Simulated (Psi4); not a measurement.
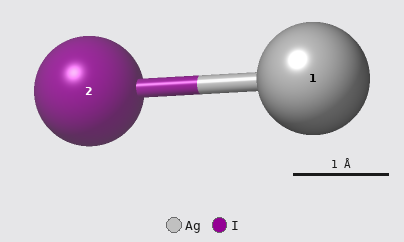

Figure 1. The structure as given in the input (ball-and-stick view, seen at a tilt; atoms are numbered from 1 in the order of the input). Sticks mark near contacts.

## Run report: AgI, single-point calculation

System: AgI, SMILES [Ag][I].
Method: HF/3-21G, RHF (Psi4 1.11).

Input file (calc.py):
```python
import psi4

psi4.set_memory('1600 MB')
psi4.set_num_threads(1)
psi4.set_output_file('agi.out', False)

geom = psi4.geometry("""
0 1
Ag
I 1 2.544621
units angstrom
symmetry c1
no_reorient
no_com
""")

psi4.set_options({
    'reference': 'rhf',
    'puream': True,
    'e_convergence': 1e-09,
    'd_convergence': 1e-08,
    'scf_type': 'pk',
})

e_tot, wfn = psi4.energy('scf/3-21G', return_wfn=True)
psi4.oeprop(wfn, 'WIBERG_LOWDIN_INDICES', 'DIPOLE', 'MAYER_INDICES', title='SCF')
print(f'total energy {e_tot:.8f} hartree = {e_tot * 27.211386:.5f} eV')
```

Run on 1 thread of Intel Xeon (Granite Rapids), 32 GiB of memory available, shared host.

Command:
```bash
python calc.py
```

Output:
```
Psi4 1.11 release

   => Loading Basis Set <=

    Name: 3-21G
    Role: ORBITAL
    Keyword: BASIS

         ---------------------------------------------------------
                                   SCF
                              RHF Reference
                        1 Threads,   1525 MiB Core
         ---------------------------------------------------------

  ==> Geometry <==

    Molecular point group: c1
    Full point group: C_inf_v

    Geometry (in Angstrom), charge = 0, multiplicity = 1:

       Center              X                  Y                   Z               Mass
    ------------   -----------------  -----------------  -----------------  -----------------
         AG           0.000000000000     0.000000000000    -1.381140186726   106.905091600000
         I            0.000000000000     0.000000000000     1.163480813274   126.904471900000

  Running in c1 symmetry.

  Rotational constants: A = ************  B =      0.04487  C =      0.04487 [cm^-1]
  Rotational constants: A = ************  B =   1345.11043  C =   1345.11043 [MHz]
  Nuclear repulsion =  518.026233289346465

  Charge       = 0
  Multiplicity = 1
  Electrons    = 100
  Nalpha       = 50
  Nbeta        = 50

  ==> Algorithm <==

  SCF Algorithm Type is PK.
  DIIS enabled.
  MOM disabled.
  Fractional occupation disabled.
  Guess Type is SAD.
  Energy threshold   = 1.00e-09
  Density threshold  = 1.00e-08
  Integral threshold = 1.00e-12

  ==> Primary Basis <==

  Basis Set: 3-21G
    Blend: 3-21G
    Number of shells: 27
    Number of basis functions: 67
    Number of Cartesian functions: 72
    Spherical Harmonics?: true
    Max angular momentum: 2

  ==> Integral Setup <==

  Using in-core PK algorithm.
   Calculation information:
      Number of atoms:                   2
      Number of AO shells:              27
      Number of primitives:             66
      Number of atomic orbitals:        72
      Number of basis functions:        67

      Integral cutoff                 1.00e-12
      Number of threads:                 1

  Performing in-core PK
  Using 5191562 doubles for integral storage.
  We computed 54273 shell quartets total.
  Whereas there are 71631 unique shell quartets.

  ==> DiskJK: Disk-Based J/K Matrices <==

    J tasked:                  Yes
    K tasked:                  Yes
    wK tasked:                  No
    Memory [MiB]:             1144
    Schwarz Cutoff:          1E-12

  Minimum eigenvalue in the overlap matrix is 4.7494066183E-02.
  Reciprocal condition number of the overlap matrix is 1.4769178855E-02.
    Using symmetric orthogonalization.

  ==> Pre-Iterations <==

  SCF Guess: Superposition of Atomic Densities via on-the-fly atomic UHF (no occupation information).

   -------------------------
    Irrep   Nso     Nmo
   -------------------------
     A         67      67
   -------------------------
    Total      67      67
   -------------------------

  ==> Iterations <==

                        Total Energy        Delta E     RMS |[F,P]|

   @RHF iter SAD: -12056.68031282807169   -1.20567e+04   0.00000e+00
   @RHF iter   1: -12059.78883339777167   -3.10852e+00   2.46675e-02 DIIS/ADIIS
   @RHF iter   2: -12060.25617179822621   -4.67338e-01   2.05199e-02 DIIS/ADIIS
   @RHF iter   3: -12060.85213209787071   -5.95960e-01   1.49737e-03 DIIS/ADIIS
   @RHF iter   4: -12060.85957831195810   -7.44621e-03   2.59141e-04 DIIS/ADIIS
   @RHF iter   5: -12060.86048193452007   -9.03623e-04   9.91188e-05 DIIS
   @RHF iter   6: -12060.86062788498384   -1.45950e-04   3.40827e-05 DIIS
   @RHF iter   7: -12060.86064567439644   -1.77894e-05   7.66391e-06 DIIS
   @RHF iter   8: -12060.86064652740606   -8.53010e-07   1.18744e-06 DIIS
   @RHF iter   9: -12060.86064654179972   -1.43937e-08   2.12209e-07 DIIS
   @RHF iter  10: -12060.86064654248548   -6.85759e-10   5.41258e-08 DIIS
   @RHF iter  11: -12060.86064654251095   -2.54659e-11   6.78130e-09 DIIS
  Energy and wave function converged.

  ==> Post-Iterations <==

    Orbital Energies [Eh]
    ---------------------

    Doubly Occupied:

       1A   -1169.926753     2A   -908.415973     3A   -179.969162
       4A   -168.211271     5A   -168.210857     6A   -168.210857
       7A   -134.405857     8A   -124.413002     9A   -124.413002
      10A   -124.412388    11A    -37.741133    12A    -32.631322
      13A    -32.629796    14A    -32.629796    15A    -25.946123
      16A    -24.081772    17A    -24.081245    18A    -24.081245
      19A    -24.079929    20A    -24.079929    21A    -21.651738
      22A    -21.651738    23A    -21.650550    24A    -14.710658
      25A    -14.710658    26A    -14.709262    27A    -14.709262
      28A    -14.708069    29A     -7.172077    30A     -5.301799
      31A     -5.296305    32A     -5.296305    33A     -4.025471
      34A     -2.608280    35A     -2.602226    36A     -2.602226
      37A     -2.343956    38A     -2.341894    39A     -2.341894
      40A     -2.336363    41A     -2.336363    42A     -0.778288
      43A     -0.573306    44A     -0.573306    45A     -0.569957
      46A     -0.564899    47A     -0.564899    48A     -0.333178
      49A     -0.312453    50A     -0.312453

    Virtual:

      51A     -0.013252    52A      0.056957    53A      0.056957
      54A      0.104333    55A      0.184183    56A      0.234992
      57A      0.234992    58A      0.317803    59A      0.632948
      60A      0.658881    61A      0.658881    62A      0.755210
      63A      1.563992    64A      1.563992    65A      1.569180
      66A      1.569180    67A      1.677047

    Final Occupation by Irrep:
              A
    DOCC [    50 ]
    NA   [    50 ]
    NB   [    50 ]

  @RHF Final Energy: -12060.86064654251095

   => Energetics <=

    Nuclear Repulsion Energy =            518.0262332893464645
    One-Electron Energy =              -17673.2512585548684001
    Two-Electron Energy =                5094.3643787230103044
    Total Energy =                     -12060.8606465425109491

Computation Completed

Properties will be evaluated at   0.000000,   0.000000,   0.000000 [a0]

Properties computed using the SCF density matrix

 Multipole Moments:

 ------------------------------------------------------------------------------------
     Multipole            Electronic (a.u.)      Nuclear  (a.u.)        Total (a.u.)
 ------------------------------------------------------------------------------------

 L = 1.  Multiply by 2.5417464519 to convert [e a0] to [Debye]
 Dipole X            :          0.0000000            0.0000000            0.0000000
 Dipole Y            :         -0.0000000            0.0000000           -0.0000000
 Dipole Z            :          3.0773571           -6.1399199           -3.0625628
 Magnitude           :                                                    3.0625628

 ------------------------------------------------------------------------------------

	total time  =          1 seconds =       0.02 minutes

Properties will be evaluated at   0.000000,   0.000000,   0.000000 [a0]

Properties computed using the SCF density matrix

 Multipole Moments:

 ------------------------------------------------------------------------------------
     Multipole            Electronic (a.u.)      Nuclear  (a.u.)        Total (a.u.)
 ------------------------------------------------------------------------------------

 L = 1.  Multiply by 2.5417464519 to convert [e a0] to [Debye]
 Dipole X            :          0.0000000            0.0000000            0.0000000
 Dipole Y            :         -0.0000000            0.0000000           -0.0000000
 Dipole Z            :          3.0773571           -6.1399199           -3.0625628
 Magnitude           :                                                    3.0625628

 ------------------------------------------------------------------------------------

  Mayer Bond Indices:

  Irrep: 1 Size: 2 x 2

                 1                   2

    1     0.00000000000000     0.94949936091285
    2     0.94949936091285     0.00000000000000

  Atomic Valences:

 #  #
 Irrep: 1
      1:    0.949499360912848
      2:    0.949499360912848

  Wiberg Bond Indices using Orthogonal Lowdin Orbitals:

  Irrep: 1 Size: 2 x 2

                 1                   2

    1     0.00000000000000     1.43915484023709
    2     1.43915484023709     0.00000000000000

  Atomic Valences:

 #  #
 Irrep: 1
      1:    1.439154840237093
      2:    1.439154840237093
```

Standard output:
```
total energy -12060.86064654 hartree = -328192.73455 eV
```

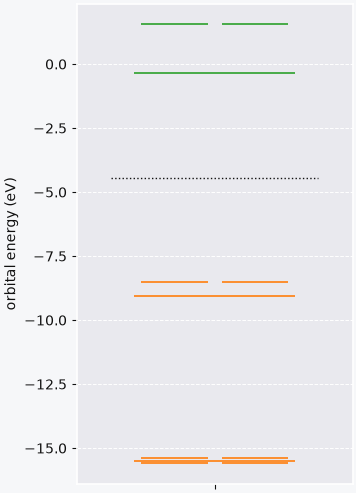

Figure 2. Orbital energies near the frontier; the dotted line parts filled from empty levels, and levels within 0.02 eV of each other stand side by side. Highest filled −8.50 eV, lowest empty −0.36 eV, 8.14 eV apart.

Key numbers:

| quantity | value |
| --- | --- |
| outcome | converged |
| total energy | −12060.860647 hartree |
| basis functions | 67 |
| HOMO | −8.50 eV |
| LUMO | −0.36 eV |
| dipole moment | 7.78 D |
| wall time | 2.4 s |
| peak memory | 0.22 GiB |
